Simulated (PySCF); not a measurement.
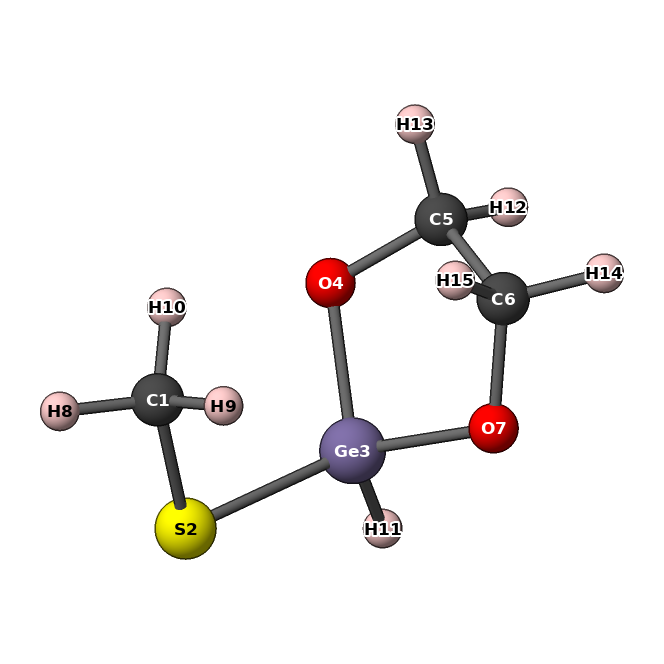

The questions are on isotropic NMR shieldings of the O atoms. Computed geometry: PBE0-D3(BJ)/def2-SVP optimisation. No frequency run is at hand to confirm it as a minimum. Level of theory: GIAO PBE0/pcSseg-1 NMR shielding, non-relativistic, IEF-PCM chloroform (PySCF 2.14.0).

List the isotropic NMR shieldings of the O atoms.

```
atom  σ (ppm)
  O4    295.0
  O7    279.6
```

The PBE0/pcSseg-1 NMR shielding run behind this (15 atoms in its input) needed 51 s of wall time on one thread (processor not recorded).
